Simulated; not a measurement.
# The complex V_N-V_Al in AlN (F-43m) at charge +2, part 2 of 3

Wanted: the geometry of V_N-V_Al at charge +2 in AlN (F-43m), and the states that it brings. We take a cell of 54 host atoms with 1 N and 1 Al taken out.

Plane-wave PAW DFT, r2SCAN, HSE06 and PBE0; relaxation and single points of a defect supercell at fixed charge in a uniform background.

So far: Starting point; Geometry, r2SCAN.

## Step 2: Geometry, r2SCAN (continued)

Level of this step: plane-wave PAW DFT, r2SCAN; relaxation of all atoms of a supercell at fixed charge in a uniform background; PAW set soft_1.

Relaxation path:

```
step  energy less that of the first step (eV)  largest force component (eV/Å)
   1                                   0.0000                          2.0342
   2                                  -2.2438                          1.1196
   3                                  -3.2417                          0.5327
   4                                  -3.3348                          0.3845
   5                                  -3.4025                          0.1292
   6                                  -3.4060                          0.0458
   7                                  -3.4056                          0.0557
   8                                  -3.4067                          0.0063
```

Relaxation step 7 was tried and not accepted.

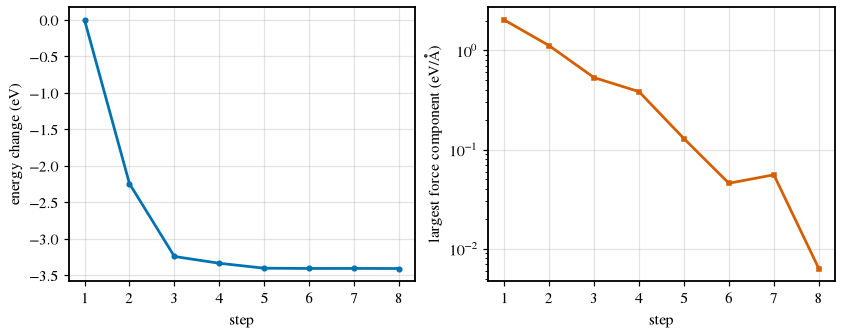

Energy and largest force along the relaxation.

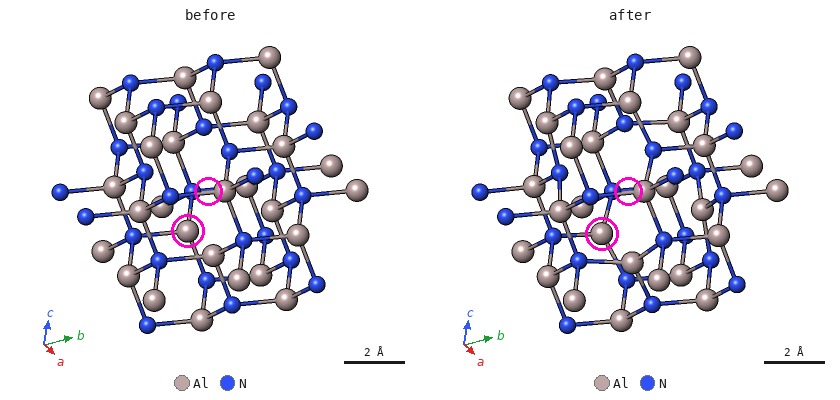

Before and after: the atoms that start within 5 Å of the centre. Al27, which moves most, is ringed if it is among them. A ring with no atom in it marks the empty centre.

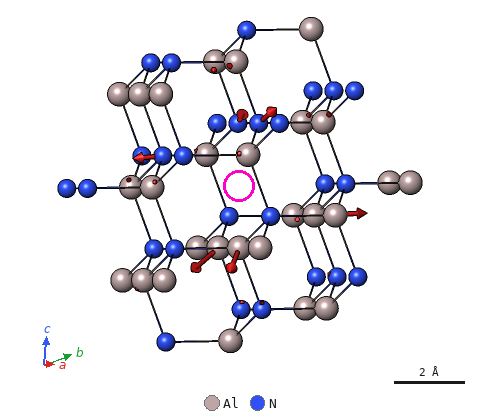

Displacements in the relaxation from the typed sites near the centre, exaggerated, the mean shift taken out; the longest in the cell stands for 0.35 Å. A ring marks the centre wherever it is empty.

The atoms that moved most (Å, from the sites as typed, ahead of the random displacement, the mean shift of all atoms taken out):

```
atom      dx      dy      dz  length
Al27  -0.197  -0.197  -0.218   0.354
Al43  -0.200   0.208   0.196   0.349
Al31   0.208  -0.200   0.197   0.349
 N28   0.124   0.124   0.137   0.223
 N12   0.105  -0.119  -0.100   0.187
 N24  -0.119   0.105  -0.099   0.187
Al19   0.015  -0.031   0.026   0.044
 Al7  -0.031   0.015   0.026   0.044
```

The largest force component ends at 0.0063 eV/Å, within the tolerance of 0.02 eV/Å. The energy fell by 3.41 eV, counted from the randomly displaced start.

Neighbours of the ideal centre at the end:

```
atom  distance (Å)
 N12         2.547
 N24         2.552
 N28         2.593
Al27         2.699
Al31         2.703
Al43         2.709
 N10         3.220
 N22         3.224
 N16         3.227
 N32         3.232
 N38         3.235
Al17         3.236
 N44         3.236
Al11         3.236
Al23         3.240
Al39         3.244
```

## Step 3: Relaxing the atoms, HSE06

A change of functional changes the forces, most of all where a carrier localises, so the structure is relaxed again under HSE06.

The input, qp2_M2.hrelax/input.yaml:

```yaml
crystal:
  checkpoint: "../qp2_M2.relax.run"
  host: checkpoint
total_charge: 2
basis:
  ecutwfc: 420
  xc_grid: 2
hamiltonian:
  xc: hse06
  pseudopotentials: { kind: paw, paw: { folder: soft_1 } }
kpoints:
  mp_grid: { grid: [1, 1, 1], shift: [0.25, 0.25, 0.25] }
magnetization:
  spin_polarized: true
  initial_magnetization: 2
  spin_locking: { lock_magnetization: hard }
scf:
  occupations: { method: fixed }
  max_iter: 100
output:
  forces: true
  charged_corrections:
    epsilon: 4.64
    static_epsilon: 8.51
    defect_position: [0.375, 0.375, 0.541667]
relax:
  f_tol: 0.03
  max_steps: 40
  escape_saddle: false
checkpoint:
  write: "../qp2_M2.hrelax.run"
  compress: false
  write_wavefunctions: true
  write_every: 100000
```

On the command line:

```sh
> dft run input.yaml --threads 8 --pin off --max-ram 18841MiB --backend cpu --events-out ev --progress --plain --runs-dir out
```

Numbers of over 12 decimals in the logs are rounded to 6 here.

Output:

```text
[...]
Warning: kpoints.mp_grid.shift: disabling space-group detection — at a shift other than 0 and half a step a hybrid functional's run that is held to the crystal's symmetry can end above its lowest state, and by default nothing tells of it, so the full k-mesh [...]
crystal.checkpoint: the structure is that of <dir>, a `relax` run, at its step 8: its result, under r2scan at a charge of 2 e; 52 atoms read, 3 with a starting moment; this deck's functional is hse06; [...]
exact exchange: scf.exx.singularity resolves to wigner_seitz, which cuts the screened interaction at the faces of the exchange supercell's Wigner-Seitz cell, so that each pair interacts once, at the shortest of its separations (the periodic images that this [...]
[...]
davidson cushion auto → on  (no smearing: the cushion is to keep the highest requested band from converging to the state above it; pin scf.eigensolver.cushion to override)
Crystal: 52 atoms, lattice volume = 563.102 Å³
Basis set: ecut = 420 eV, 10969 PW (Γ), exchange–correlation on 128×128×128 points (8 copies of the dense FFT grid, shifted against one another)
Bands: 156, of which v1, the nominal top of the filled ones, is band 103 counted from 1 (102 counted from 0)
Symmetry: 1 space group operations
k-points: 1
[...]
Starting moments: Σ|m| = 2 μB on 3 of 52 sites
[...]
SCF iter  15: F=-24035.149267 eV  HF=-24035.149267 eV  |F-HF|=6.83e-9  |Δ(HF+E_count)|=   3.37e-8  Δρ=4.14e-6 (↑3.23e-6 ↓4.14e-6)  dr2=6.87e-8  dr2_m=5.60e-8  M=2.000 μB ∫|m|=2.158 μB  ethr=2.40e-10  ⟨swp⟩=4.0  Hψ=775  notcnv=0
SCF 1 converged in 15 iterations: F = -24035.149267 eV  dr2 = 6.87e-8
[...]
Starting moments: Σ|m| = 2 μB on 3 of 52 sites; this step starts from the density that it was given
[...]
Exchange kernel: α = 0.2500, screened, ω = 0.2079 Å⁻¹, Wigner–Seitz truncation, v(0) = 812.2802 eV·Å³, q-mesh 1×1×1, nearest image of the exchange supercell L = 9.27 Å, pair-density grid 40×40×40, without the augmentation charges, whose exchange is taken in [...]
Frozen-core exchange: fock
[...]
SCF iter   6: F=-24046.658452 eV  HF=-24046.658474 eV  |F-HF|=2.15e-5  |Δ(HF+E_count)|=   2.62e-5  Δρ=9.26e-5 (↑9.26e-5 ↓4.92e-5)  dr2=3.99e-5  dr2_m=2.15e-5  M=2.000 μB ∫|m|=2.308 μB  ethr=6.01e-8  ⟨swp⟩=4.0  Hψ=940  notcnv=0
SCF 2 stopped early in 6 iterations: F = -24046.658452 eV  dr2 = 3.99e-5
  Residual-converged pass: ⟨swp⟩=3.0  Hψ=788  notcnv=0  max |occ|·‖R‖ = 3.8e-6 eV (tolerance 6.7e-6 eV)  dr2=4.02e-5  dr2_m=2.15e-5  dr2_onsite=4.64e-6  max |Δocc| = 0.0e0
hybrid outer 1: dexx = +1.051e-1 eV, tail = 1.59e-4 eV
SCF iter   1: F=—  HF=-24046.658022 eV  |F-HF|=—  |Δ(HF+E_count)|=         —  Δρ=3.55e-5 (↑3.55e-5 ↓3.29e-5)  dr2=3.55e-6  dr2_m=5.46e-6  M=2.000 μB ∫|m|=2.309 μB  β_m=0.30  ethr=3.87e-7  ⟨swp⟩=3.0  Hψ=696  notcnv=0
[...]
SCF iter   6: F=-24046.658028 eV  HF=-24046.658028 eV  |F-HF|=5.69e-9  |Δ(HF+E_count)|=   5.54e-8  Δρ=9.92e-7 (↑8.35e-7 ↓9.92e-7)  dr2=1.09e-8  dr2_m=1.47e-9  M=2.000 μB ∫|m|=2.310 μB  ethr=1.39e-10  ⟨swp⟩=5.5  Hψ=783  notcnv=0
SCF 3 converged in 6 iterations: F = -24046.658028 eV  dr2 = 1.09e-8
[...]
hybrid outer 2: dexx = +3.764e-6 eV, tail = 2.83e-8 eV, Δε = 3.34e-3 eV (about 7.06e-5 eV left of the loop's levels), ΔF = 2.03e-3 eV/Å (tail 2.59e-4)
WARN: the filled states extend beyond the cell (their overlap across the Brillouin zone is 0.238, against 0 in a metal and nearly 1 for localised states). With one k-point a hybrid's gap, moments and forces can then be wrong. [...]
this state was not tested for a lower state beside it, because the functional holds exact exchange (a hybrid, or Hartree-Fock), whose exchange loop this test does not read (fock_operator); [...]
relax step   1: F+E_penalty+E_count = -24046.65802771 eV  Δ(F+E_penalty+E_count) = +0.000e0 eV  max|allowed force component| = 7.532e-2 eV/Å  Δτ_max = 0.0000 Å  (27 SCF iters, accepted)
[...]
relax step   2: F+E_penalty+E_count = -24046.66056895 eV  Δ(F+E_penalty+E_count) = -2.541e-3 eV  max|allowed force component| = 3.790e-2 eV/Å  Δτ_max = 0.0113 Å  (8 SCF iters, accepted)
[...]
relax step   3: F+E_penalty+E_count = -24046.66103258 eV  Δ(F+E_penalty+E_count) = -4.636e-4 eV  max|allowed force component| = 1.342e-2 eV/Å  Δτ_max = 0.0027 Å  (9 SCF iters, accepted)
hybrid SCF converged: 2 outer / 9 inner (+0 warm-up), last move |dexx| = 1.65e-8 eV, tail = 1.21e-7 eV
Magnetization: 2.0000 μB (104.0000 up, 102.0000 down)
Absolute magnetization: 2.3129 μB (∫|ρ↑−ρ↓|, with the PAW one-centre terms)
[...]
Per-site moments (μB) at R_I (Å): [(2.4317339825232754e-5, 0.778311), (-0.0015238, 0.773439), (-0.000197475, 0.773439), [... 49 left out ...]
Free energy (F): -24046.661033 eV
[...]
Internal energy: -24046.661033 eV  (E = F + TS)
E sigma→0 (E₀):  -24046.661033 eV
Fermi energy:    6.467476 (↑ 5.701498, ↓ 6.467476) eV
[...]
--- Forces (eV/Å), atoms counted from 1 ---
  atom   1  Al     0.00013976     0.00014205     0.00131125
  atom   2  N      0.00191977     0.00191473    -0.00514425
  [... 7 atoms left out ...]
  atom  10  N     -0.00573287    -0.00334286    -0.00045635
  [... 1 atom left out ...]
  atom  12  N      0.00152444     0.00699119     0.00064688
  [... 3 atoms left out ...]
  atom  16  N      0.00198130     0.00082851     0.00597438
  [... 5 atoms left out ...]
  atom  22  N     -0.00288909    -0.00575593    -0.00062086
  [... 1 atom left out ...]
  atom  24  N      0.00698287     0.00172803     0.00040960
  [... 2 atoms left out ...]
  atom  27  Al     0.00363477     0.00371526     0.00154211
  atom  28  N      0.00287298     0.00256943    -0.00474294
  [... 2 atoms left out ...]
  atom  31  Al    -0.00447547    -0.00146613    -0.00060381
  atom  32  N      0.00086857    -0.00184741    -0.00561583
  [... 10 atoms left out ...]
  atom  43  Al    -0.00141829    -0.00412839    -0.00067043
  [... 9 atoms left out ...]
  max |Σ_I F_I| component: 5.59e-5 eV/Å
--- Charged-cell corrections in eV (Makov–Payne, q = +2.000 e, ε = 8.510) ---
[...]
E_corr1          = +1.183667  (monopole, q²α_M/2εL)
[...]
--- Band table (eV) ---
[...]
guard bands above this table: 15 of the run's 156 bands. The solve was not asked for them (output.publish_guard_bands: true or output.eigenvalues: true publishes all)
--- Relaxed structure (3 steps of the walk, 3 accepted, 0 SCFs on fresh bases) ---
  F+E_penalty+E_count = -24046.66103258 eV   max|allowed force component| = 1.342e-2 eV/Å
  atoms:
    - { symbol: Al, position: [0.000308, -0.000634, -0.000139], spin: 0.0 }
    - { symbol: N, position: [0.083621, 0.082678, 0.085475], spin: 0.0 }
    [... 7 atoms left out ...]
    - { symbol: N, position: [0.083138, 0.417056, 0.418433], spin: 0.0 }
    [... 1 atom left out ...]
    - { symbol: N, position: [0.060482, 0.425607, 0.756680], spin: 0.640625 }
    [... 3 atoms left out ...]
    - { symbol: N, position: [0.083342, 0.749348, 0.417830], spin: 0.0 }
    [... 5 atoms left out ...]
    - { symbol: N, position: [0.418003, 0.082195, 0.418429], spin: 0.0 }
    [... 1 atom left out ...]
    - { symbol: N, position: [0.426538, 0.059577, 0.756665], spin: 0.640625 }
    [... 2 atoms left out ...]
    - { symbol: Al, position: [0.317082, 0.316140, 0.319793], spin: 0.0 }
    - { symbol: N, position: [0.427838, 0.426898, 0.759013], spin: 0.71875 }
    [... 2 atoms left out ...]
    - { symbol: Al, position: [0.317477, 0.714035, 0.318839], spin: 0.0 }
    - { symbol: N, position: [0.418005, 0.748873, 0.418288], spin: 0.0 }
    [... 10 atoms left out ...]
    - { symbol: Al, position: [0.714970, 0.316532, 0.318848], spin: 0.0 }
    [... 9 atoms left out ...]
```

Run time: 2.4 min. Hardware: 8 threads of Arm Neoverse V2, shared host; peak memory 2 GiB.

The steps of the relaxation:

```
step  energy less that of the first step (eV)  largest force component (eV/Å)
   1                                   0.0000                          0.0753
   2                                  -0.0025                          0.0379
   3                                  -0.0030                          0.0134
```

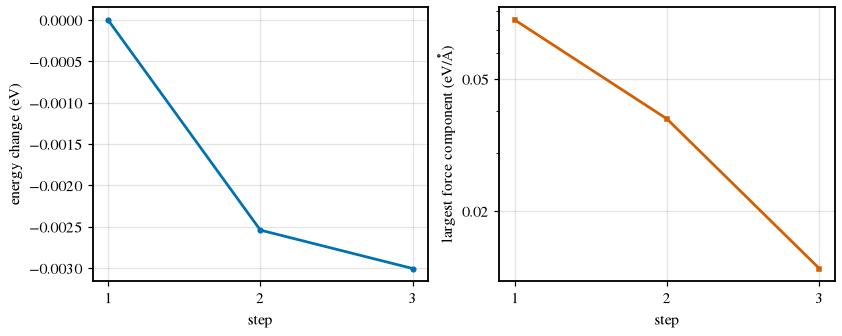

Energy and largest force along the relaxation.

The atoms that moved most (Å):

```
atom      dx      dy      dz  length
Al31   0.005  -0.007   0.006   0.011
Al43  -0.007   0.005   0.006   0.011
Al27  -0.006  -0.006  -0.005   0.010
 N12  -0.004   0.005   0.005   0.008
 N24   0.005  -0.004   0.004   0.008
```

The largest force component ends at 0.0134 eV/Å, within the tolerance of 0.03 eV/Å. The energy fell by 0.00 eV.

Neighbours of the ideal centre at the end:

```
atom  distance (Å)
 N12         2.539
 N24         2.545
 N28         2.593
Al27         2.708
Al31         2.713
Al43         2.719
 N10         3.220
 N22         3.224
 N16         3.226
 N32         3.231
 N38         3.234
 N44         3.235
Al11         3.236
Al17         3.236
Al23         3.240
Al39         3.245
```

## Step 4: Levels and charges at this geometry

The relaxed structure is kept and the sampling changed to a 2×2×2 shifted mesh. This run also reports how far each state near the gap is spread, and the spin density at the nuclei.

The sampling is now a 2×2×2 shifted mesh.

The input, qp2_M2.hyb/input.yaml:

```yaml
crystal:
  checkpoint: "../qp2_M2.hrelax.run"
  host: checkpoint
total_charge: 2
basis:
  ecutwfc: 420
  xc_grid: 2
hamiltonian:
  xc: hse06
  pseudopotentials: { kind: paw, paw: { folder: soft_1 } }
kpoints:
  mp_grid: { grid: [2, 2, 2], shift: [0.5, 0.5, 0.5] }
magnetization:
  spin_polarized: true
  initial_magnetization: 2
  spin_locking: { lock_magnetization: hard }
scf:
  occupations: { method: fixed }
  max_iter: 100
output:
  forces: true
  charged_corrections:
    epsilon: 4.64
    static_epsilon: 8.51
    defect_position: [0.375, 0.375, 0.541667]
  eigenvalues: true
  eigenstates: { localisation: true }
  populations: true
  efg: {}
  write_density: true
  write_potential: true
  volumetric_format: npy
checkpoint:
  read: "../qp2_M2.hrelax.run"
  write: "../qp2_M2.hyb.run"
  compress: false
  write_wavefunctions: false
  write_every: 100000
```

Output:

```text
[...]
Warning: checkpoint.read: spin seed differs: saved <digest>, current <digest>; [...]
[...]
Crystal: 52 atoms, lattice volume = 563.102 Å³
Basis set: ecut = 420 eV, 10969 PW (Γ), exchange–correlation on 128×128×128 points (8 copies of the dense FFT grid, shifted against one another)
Bands: 156, of which v1, the nominal top of the filled ones, is band 103 counted from 1 (102 counted from 0)
Symmetry: 1 space group operations
[...]
k-points: 4 of 8 (time reversal used)
[...]
Stability of the state it starts from, as read at its close in the collinear treatment: not read, because the functional holds exact exchange (a hybrid, or Hartree-Fock), whose exchange loop this test does not read (fock_operator); its run was given moments
[...]
Frozen-core exchange: fock
[...]
E_corr1          = +2.170906  (monopole, q²α_M/2εL)
  F Makov-Payne    = n/a  (the rows are of the electrons' constant alone; dft place-levels tells what screens the charge)
[...]
--- Band table (eV; the first three rows and the last of 8) ---
[...]
[... further k-points left out ...]
--- Löwdin populations: 52 sites ---
  site symbol       q [e]    m [muB]
     0     Al      1.8801    -0.0001
     1      N      6.0113    -0.0013
  [... 7 atoms left out ...]
     9      N      6.0152    -0.0008
  [... 1 atom left out ...]
    11      N      5.8049     0.6512
  [... 3 atoms left out ...]
    15      N      6.0159    -0.0010
  [... 5 atoms left out ...]
    21      N      6.0152    -0.0008
  [... 1 atom left out ...]
    23      N      5.8053     0.6504
  [... 2 atoms left out ...]
    26     Al      1.8224    -0.0105
    27      N      5.7920     0.6820
  [... 2 atoms left out ...]
    30     Al      1.8202    -0.0101
    31      N      6.0150    -0.0004
  [... 10 atoms left out ...]
    42     Al      1.8202    -0.0101
  [... 9 atoms left out ...]
  spilling = 0.007983 (of n_electrons = 206.000000)
[key lines of the parts left out:]
Magnetization: 2.0000 μB (104.0000 up, 102.0000 down)
Free energy (F): -24048.443972 eV
Fermi energy:    6.883754 (↑ 5.618794, ↓ 6.883754) eV
```

Run time: 5.3 min. Hardware: 8 threads; peak memory 7.8 GiB; 40 min of CPU time.

The column dr2 measures how far the density is from self-consistency, as an energy; F and HF (Harris–Foulkes) agree once it is small.

Under HSE06 at a 2×2×2 shifted mesh the largest force component on this structure is 0.18 eV/Å, so it isn't at rest in these settings.

From eigenstates.tsv, first k-point; energies on the run's zero. The participation number counts the atoms that a state is spread over, of 52; bands count from 0.

```
spin  band  energy (eV)  occupation  participation  largest share on  share
down    96        5.185        1.00           23.3                N8   0.08
down    97        5.221        1.00           26.1               N28   0.09
down    98        5.329        1.00           21.9               N52   0.08
down    99        5.458        1.00           24.1               N50   0.08
down   100        5.506        1.00           19.9               N34   0.08
down   101        6.518        1.00            5.9               N24   0.26
down   102        8.166        0.00            4.6               N28   0.44
down   103        8.415        0.00            3.6               N12   0.37
down   104        8.865        0.00            9.7              Al31   0.17
down   105       11.042        0.00           32.9              Al27   0.07
down   106       11.247        0.00           31.5               Al3   0.07
  up    98        5.170        1.00           25.2               N50   0.08
  up    99        5.187        1.00           24.6               N14   0.07
  up   100        5.351        1.00            9.8               N28   0.26
  up   101        5.357        1.00           21.5               N24   0.09
  up   102        5.449        1.00           24.0               N50   0.08
  up   103        5.613        1.00           11.0               N24   0.17
  up   104        8.846        0.00            8.3              Al31   0.20
  up   105       11.031        0.00           33.2              Al27   0.06
  up   106       11.235        0.00           31.3              Al31   0.07
  up   107       11.388        0.00           35.2              Al27   0.08
  up   108       11.744        0.00           28.4              Al27   0.13
```

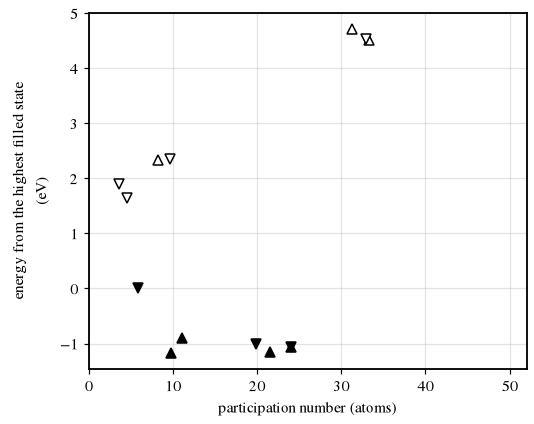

States next to the filling edge at the first k-point: energy against spread. Filled marks are occupied, open marks empty; triangles up and down are the spins.

Under HSE06 at the first k-point of a 2×2×2 shifted mesh, the highest filled state is spin down, spread over 6 of 52 atoms, and the lowest empty one, 1.65 eV above it, is spin down, spread over 5 of 52 atoms.

Valence electrons by atom (Löwdin), nearest atoms first, with the excess over far atoms of the same element, which can also hold differences between inequivalent host sites (the log counts sites from 0):

```
atom  distance from the centre (Å)  electrons  excess
 N12                          2.54      5.805  -0.208
 N24                          2.54      5.805  -0.208
 N28                          2.59      5.792  -0.221
Al27                          2.71      1.822  -0.056
Al31                          2.71      1.820  -0.059
Al43                          2.72      1.820  -0.059
 N10                          3.22      6.015   0.002
 N22                          3.22      6.015   0.002
```

The largest moments in the atoms' spheres: N28 0.45, N12 0.43, N24 0.43, N46 0.05, N34 0.05, N52 0.05 μB.

Isotropic hyperfine couplings from the contact spin densities (Fermi contact term with core polarisation, no dipolar part), the largest:

```
atom  isotope  distance from the centre (Å)  contact spin density (e/Å³)  A (MHz)
 N24      14N                          2.54                        0.631     15.1
 N12      14N                          2.54                        0.631     15.1
 N28      14N                          2.59                        0.590     14.1
Al25     27Al                          3.88                       -0.146    -12.6
 Al7     27Al                          3.86                       -0.139    -12.0
Al19     27Al                          3.86                       -0.139    -12.0
Al33     27Al                          3.26                       -0.136    -11.7
Al45     27Al                          3.26                       -0.136    -11.7
Al11     27Al                          3.24                       -0.127    -10.9
Al23     27Al                          3.24                       -0.126    -10.9
```

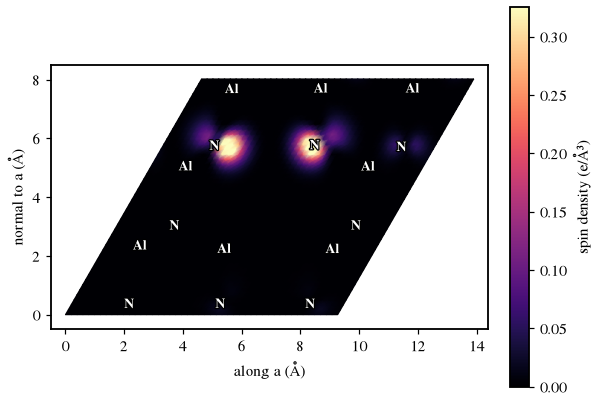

Spin density in the ac plane at fractional y = 0.375, through the centre, with atoms of Al and N within 0.45 Å of it.

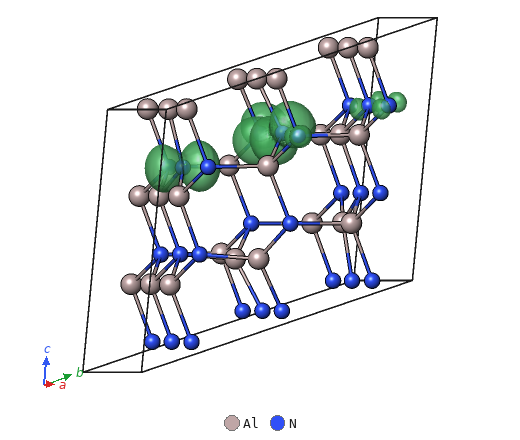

Surface of spin density = 0.047 e/Å³, which holds about 70 % of the integral of its size.

(Continued in part 3 of 3.)

[Logs are printed without paths, hosts, clocks, repeated set-up lines and the standing remarks that a program may print on its own settings, such as how far it seeks lower states.]

[Hosts, paths, dates, database ids (printed as entryN), source tags and the programs' standing remarks are cut or masked in the printed files.]

[A defect's name tells the site on which it was built; relaxed atoms can leave that site.]

[For some hosts the program warned that the k-mesh of the response run may be too coarse for force constants and the static dielectric constant; such warnings are not shown here.]
